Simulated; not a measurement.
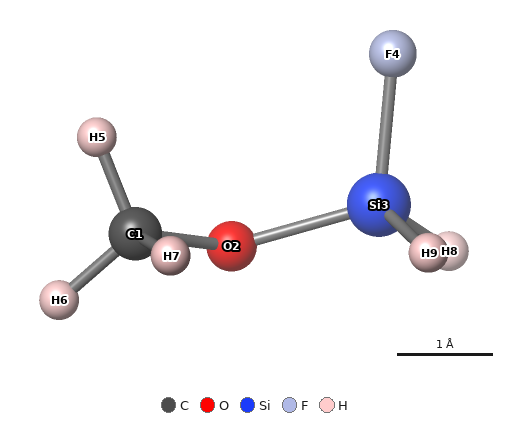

The structure (ball-and-stick view, seen at a tilt; atoms are numbered from 1 in the order of the input).

## What a change does: single-point calculation on CH5FOSi

System: CH5FOSi.
Method of run 1: RKS wB97M-V/def2-SVP.

The geometry comes from this level: PBE0-D4/def2-TZVP. Text and figures count atoms from 1; the logs count them from 0 in places.

Input file, run 1:
```yaml
crystal:
  periodic: [false, false, false]
  atoms:
    - {symbol: C, position_ang: [-0.280151, 1.150704, -0.688409]}
    - {symbol: O, position_ang: [-0.743622, -0.064236, -0.137979]}
    - {symbol: Si, position_ang: [0.168871, -1.127669, 0.679938]}
    - {symbol: F, position_ang: [1.201979, -1.865174, -0.290096]}
    - {symbol: H, position_ang: [0.189553, 0.979012, -1.660793]}
    - {symbol: H, position_ang: [-1.135914, 1.813647, -0.822990]}
    - {symbol: H, position_ang: [0.443391, 1.643456, -0.028981]}
    - {symbol: H, position_ang: [-0.748151, -2.141729, 1.231943]}
    - {symbol: H, position_ang: [0.992444, -0.434213, 1.700268]}
basis:
  gaussian: {orbitals: def2-SVP}
hamiltonian: {xc: {name: wB97M-V}}
output: {orbitals: {seedname: orbitals}}
```

Hardware: 2 CPU threads, shared host.

Output (run 1):
```
Functional definition: wB97M-V
  parameter omega = 0.3/bohr
  parameter cx = 0.15
  parameter cx01 = 1.007
  parameter cx10 = 0.259
  parameter css00 = 0.443
  parameter css04 = -1.437
  parameter css10 = -4.535
  parameter css20 = -3.390
  parameter css43 = 4.278
  parameter cos00 = 1.000
  parameter cos10 = 1.358
  parameter cos20 = 2.924
  parameter cos21 = -8.812
  parameter cos60 = -1.390
  parameter cos61 = 9.142
  parameter b = 6.0
  parameter c = 0.01
  gx(w, u) = 1 - cx + cx01*u + cx10*w
  gss(w, u) = css00 + css04*u^4 + css10*w + css20*w^2 + css43*w^4*u^3
  gos(w, u) = cos00 + cos10*w + (cos20 + cos21*u)*w^2 + (cos60 + cos61*u)*w^6
  exchange = spin_sum(e_x_unif_sr(omega)*gx(b97_w, b97_u_x)) + cx*exact_x_sr(omega) + exact_x_lr(omega)
  correlation = spin_sum(e_c_pw_mod_same_spin*gss(b97_w, b97_u_same))
      + integral(e_c_pw_mod_opposite_spin*gos(b97_w_opposite, b97_u_opposite)) + vv10(b, c)
935 factors; their error is unknown
245 factors; integrals over basis functions are off by at most 8.4e-6 eV
mean field evaluation 1: about -13749.2259 eV, gradient 4.3e1 eV
mean field evaluation 2: about -13749.2752 eV, gradient 4.5e1 eV
mean field evaluation 4: about -13752.4881 eV, gradient 1.3e0 eV
mean field evaluation 8: about -13752.4977 eV, gradient 1.3e-2 eV
mean field evaluation 16: about -13752.5067 eV, gradient 2.4e-5 eV
mean field -13752.50666196 eV, -505.3952980431 hartree, gradient 2.4e-5 eV, S^2 0.000000; 0 other end points of the search recorded, 0 dependent functions left out
reference -13752.50670035 eV, -505.3952994540 hartree; 21, 21 occupied and 64, 64 virtual orbitals, 935 factors
Total energy: -13752.50670035 eV, -505.3952994540 hartree
```

The input of run 2 differs as follows (lines with − go, lines with + come):
```diff
-  gaussian: {orbitals: def2-SVP}
+  gaussian: {orbitals: "def2-QZVPP.json"}
```

How does run 2 compare with run 1?

The total energy of run 2 is 254.8 kcal/mol lower, which measures the change of settings and not a stability. The HOMO goes from −11.04 to −11.22 eV. The LUMO goes from 3.32 to 1.81 eV. The basis functions go from 85 to 391.

Output (run 2):
```
Functional definition: wB97M-V
  parameter omega = 0.3/bohr
  parameter cx = 0.15
  parameter cx01 = 1.007
  parameter cx10 = 0.259
  parameter css00 = 0.443
  parameter css04 = -1.437
  parameter css10 = -4.535
  parameter css20 = -3.390
  parameter css43 = 4.278
  parameter cos00 = 1.000
  parameter cos10 = 1.358
  parameter cos20 = 2.924
  parameter cos21 = -8.812
  parameter cos60 = -1.390
  parameter cos61 = 9.142
  parameter b = 6.0
  parameter c = 0.01
  gx(w, u) = 1 - cx + cx01*u + cx10*w
  gss(w, u) = css00 + css04*u^4 + css10*w + css20*w^2 + css43*w^4*u^3
  gos(w, u) = cos00 + cos10*w + (cos20 + cos21*u)*w^2 + (cos60 + cos61*u)*w^6
  exchange = spin_sum(e_x_unif_sr(omega)*gx(b97_w, b97_u_x)) + cx*exact_x_sr(omega) + exact_x_lr(omega)
  correlation = spin_sum(e_c_pw_mod_same_spin*gss(b97_w, b97_u_same))
      + integral(e_c_pw_mod_opposite_spin*gos(b97_w_opposite, b97_u_opposite)) + vv10(b, c)
1215 factors; their error is unknown
301 factors; integrals over basis functions are off by at most 9.1e-6 eV
mean field evaluation 1: about -13759.1540 eV, gradient 5.2e1 eV
mean field evaluation 2: about -13758.7422 eV, gradient 5.8e1 eV
mean field evaluation 4: about -13763.5440 eV, gradient 1.9e0 eV
mean field evaluation 8: about -13763.5576 eV, gradient 3.3e-2 eV
mean field evaluation 16: about -13763.5578 eV, gradient 4.0e-5 eV
mean field -13763.55780767 eV, -505.8014201573 hartree, gradient 4.0e-5 eV, S^2 0.000000; 0 other end points of the search recorded, 0 dependent functions left out
reference -13763.55786663 eV, -505.8014223240 hartree; 21, 21 occupied and 370, 370 virtual orbitals, 1215 factors
Total energy: -13763.55786663 eV, -505.8014223240 hartree
```

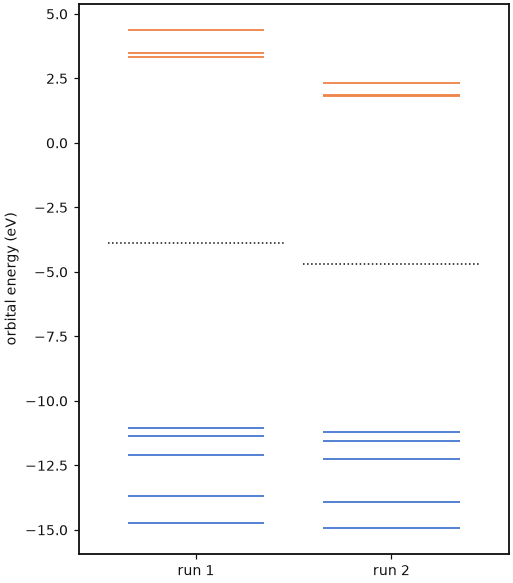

The five highest filled and three lowest empty orbital energies of the two runs; the dotted lines part filled from empty levels. The HOMO–LUMO gap is 14.36 eV in run 1 and 13.02 eV in run 2.

The two runs side by side:

```csv
quantity,run 1,run 2
outcome,converged,converged
total energy (hartree),−505.395299,−505.801422
HOMO (eV),−11.04,−11.22
LUMO (eV),3.32,1.81
basis functions,85,391
wall time (shared host),4.7 s,22 s
```
